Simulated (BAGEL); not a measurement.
# C2H3S (SMILES C[C]=S) at UHF/3-21G (density fitting with qzvpp-jkfit)

Aim: the vertical ionisation energy of C2H3S at UHF/3-21G (density fitting with qzvpp-jkfit), from 2 runs. 

Program for the calculation: BAGEL 1.2.2.

1 further run of the same task is left out (it didn't finish).

### 1 The system as given

C2H3S has 6 atoms, charge 0, and is taken as a doublet. As SMILES, `C[C]=S`. The coordinates come from a GFN2-xTB relaxation.

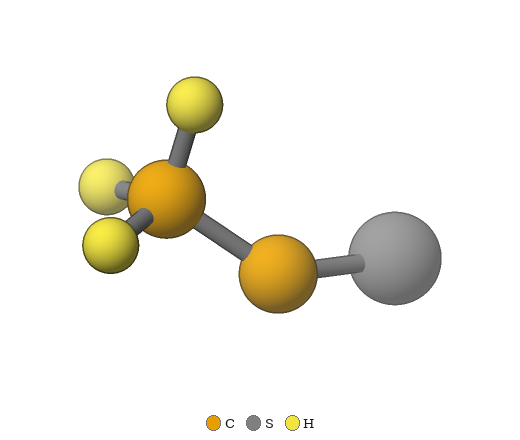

The structure, seen from a chosen angle (carbon amber, sulfur grey, hydrogen yellow).

### 2 A single-point energy at UHF/3-21G (density fitting with qzvpp-jkfit)

Contents of job.json:

```json
{ "bagel" : [

{
  "title" : "molecule",
  "basis" : "3-21g",
  "df_basis" : "qzvpp-jkfit",
  "angstrom" : true,
  "geometry" : [
    { "atom" : "C", "xyz" : [   -0.346380,    0.309820,   -0.233500 ] },
    { "atom" : "C", "xyz" : [    0.206870,   -0.890160,    0.383440 ] },
    { "atom" : "S", "xyz" : [    1.579630,   -1.298300,    1.037820 ] },
    { "atom" : "H", "xyz" : [   -1.386870,    0.160740,   -0.523040 ] },
    { "atom" : "H", "xyz" : [    0.233690,    0.564840,   -1.123230 ] },
    { "atom" : "H", "xyz" : [   -0.286940,    1.153060,    0.458510 ] }
  ]
},
{
  "title" : "uhf",
  "nopen" : 1
},
{
  "title" : "print",
  "file" : "orbitals.molden",
  "orbitals" : true
}

]}
```

Launch:

```sh
$ BAGEL_NUM_THREADS=1 BAGEL job.json > job.out
```

The program printed:

```text
* using 1 threads per process

  ===============================================================
  ===============================================================

  *** Geometry ***

  { "atom" : "C", "xyz" : [     -0.654563,      0.585475,     -0.441251 ] },
  { "atom" : "C", "xyz" : [      0.390928,     -1.682159,      0.724597 ] },
  { "atom" : "S", "xyz" : [      2.985068,     -2.453431,      1.961196 ] },
  { "atom" : "H", "xyz" : [     -2.620804,      0.303755,     -0.988402 ] },
  { "atom" : "H", "xyz" : [      0.441610,      1.067393,     -2.122597 ] },
  { "atom" : "H", "xyz" : [     -0.542238,      2.178968,      0.866458 ] },

  Number of auxiliary basis functions:      332

  Since a DF basis is specified, we compute 2- and 3-index integrals:
    o Being stored without compression. Storage requirement is 0.004 GB

  Number of basis functions:       37
  Number of electrons      :       31

    * METHOD: MOLECULE                             0.06

  *** Open-shell HF ***

  === Nuclear Repulsion ===
    85.2364765800

      * DIIS with orbital gradients will be used.

  === UHF iteration (3-21g) ===
      0       -472.48750309          0.03057225           0.02
      1       -472.52786967          0.01050324           0.02
      2       -472.53338426          0.00608399           0.02
      3       -472.53530315          0.00207108           0.02
      4       -472.53626532          0.00105049           0.02
      5       -472.53664916          0.00073033           0.02
      6       -472.53739428          0.00040976           0.02
      7       -472.53796647          0.00026194           0.02
      8       -472.53852492          0.00017393           0.02
      9       -472.53913250          0.00023804           0.02
     10       -472.53892947          0.00023340           0.02
     11       -472.53880935          0.00022865           0.02
     12       -472.53901170          0.00024063           0.02
     13       -472.53923440          0.00013140           0.02
     14       -472.53968771          0.00022569           0.02
     15       -472.53970550          0.00023006           0.02
     16       -472.53980390          0.00009420           0.02
     17       -472.53970743          0.00006536           0.02
     18       -472.53983060          0.00004612           0.02
     19       -472.53986400          0.00002242           0.02
     20       -472.53986977          0.00000201           0.02
     21       -472.53986978          0.00000086           0.02
     22       -472.53986978          0.00000030           0.02
     23       -472.53986978          0.00000022           0.02
     24       -472.53986978          0.00000017           0.02
     25       -472.53986978          0.00000013           0.02
     26       -472.53986978          0.00000008           0.02
     27       -472.53986978          0.00000005           0.02
     28       -472.53986978          0.00000003           0.02
     29       -472.53986978          0.00000001           0.02
     30       -472.53986978          0.00000001           0.02
    * SCF iteration converged.

    * S^2 (UHF) is 0.9721

    * Permanent dipole moment:
           (    0.540823,    -0.698485,     0.446352) a.u.

    * METHOD: UHF                                  0.55

    * METHOD: PRINT                                0.00

  ===============================================================
```

Run time: 0.76 s. Hardware: 1 thread of Arm Neoverse V2, shared host.

### 3 The singlet cation, same level

Contents of hf.json:

```json
{ "bagel": [

{
  "title": "molecule",
  "basis": "3-21g",
  "df_basis": "qzvpp-jkfit",
  "angstrom": true,
  "geometry": [
    { "atom": "C", "xyz": [      -0.346380,       0.309820,      -0.233500 ] },
    { "atom": "C", "xyz": [       0.206870,      -0.890160,       0.383440 ] },
    { "atom": "S", "xyz": [       1.579630,      -1.298300,       1.037820 ] },
    { "atom": "H", "xyz": [      -1.386870,       0.160740,      -0.523040 ] },
    { "atom": "H", "xyz": [       0.233690,       0.564840,      -1.123230 ] },
    { "atom": "H", "xyz": [      -0.286940,       1.153060,       0.458510 ] }
  ]
},

{
  "title": "hf",
  "charge": 1
},

{
  "title": "print",
  "file": "orbitals.molden",
  "orbitals": true
}

]}
```

Launch:

```sh
$ BAGEL_NUM_THREADS=1 BAGEL hf.json > hf.out
```

The program printed:

```text
* using 1 threads per process

  ===============================================================
  ===============================================================

  *** Geometry ***

  { "atom" : "C", "xyz" : [     -0.654563,      0.585475,     -0.441251 ] },
  { "atom" : "C", "xyz" : [      0.390928,     -1.682159,      0.724597 ] },
  { "atom" : "S", "xyz" : [      2.985068,     -2.453431,      1.961196 ] },
  { "atom" : "H", "xyz" : [     -2.620804,      0.303755,     -0.988402 ] },
  { "atom" : "H", "xyz" : [      0.441610,      1.067393,     -2.122597 ] },
  { "atom" : "H", "xyz" : [     -0.542238,      2.178968,      0.866458 ] },

  Number of auxiliary basis functions:      332

  Since a DF basis is specified, we compute 2- and 3-index integrals:
    o Being stored without compression. Storage requirement is 0.004 GB

  Number of basis functions:       37
  Number of electrons      :       31

    * METHOD: MOLECULE                             0.06

  *** RHF ***

  === Nuclear Repulsion ===
    85.2364765800

      * DIIS with orbital gradients will be used.

  === RHF iteration (3-21g) ===
      0       -472.16655207          0.02197703           0.01
      1       -472.19712306          0.02057168           0.01
      2       -472.24112126          0.00339714           0.01
      3       -472.24318562          0.00109465           0.01
      4       -472.24339549          0.00024822           0.01
      5       -472.24341998          0.00012319           0.01
      6       -472.24343040          0.00008219           0.01
      7       -472.24343702          0.00004052           0.01
      8       -472.24343894          0.00001368           0.01
      9       -472.24343908          0.00000506           0.01
     10       -472.24343909          0.00000184           0.01
     11       -472.24343909          0.00000071           0.01
     12       -472.24343909          0.00000032           0.01
     13       -472.24343909          0.00000015           0.01
     14       -472.24343909          0.00000009           0.01
     15       -472.24343909          0.00000007           0.01
     16       -472.24343909          0.00000004           0.01
     17       -472.24343909          0.00000001           0.01
     18       -472.24343909          0.00000001           0.01
    * SCF iteration converged.

    * Permanent dipole moment:
           (    0.393632,    -0.568608,     0.346041) a.u.

    * METHOD: HF                                   0.20

    * METHOD: PRINT                                0.00

  ===============================================================
```

Run time: 0.42 s. Hardware: 1 thread of Arm Neoverse V2, shared host.

### 4 Summary of results

Level: UHF/3-21G (density fitting with qzvpp-jkfit).

| quantity | value |
| --- | --- |
| doublet C2H3S: total energy | -472.53987 Eh |
| doublet C2H3S: dipole moment | 2.52 D |
| doublet C2H3S: ⟨S²⟩ | 0.972 |
| singlet cation: total energy | -472.24344 Eh |
| singlet cation: HOMO energy | -18.75 eV |
| singlet cation: LUMO energy | -6.80 eV |
| singlet cation: HOMO–LUMO gap | 11.95 eV |
| vertical ionisation energy (to the singlet cation) | 8.066 eV |

What this shows: The vertical ionisation energy comes to 8.07 eV (186 kcal/mol). Only the singlet of the ionised species was computed; a triplet could lie lower. ⟨S²⟩ (doublet C2H3S) is 0.97 where a pure doublet has 0.75: the reference is spin-contaminated.
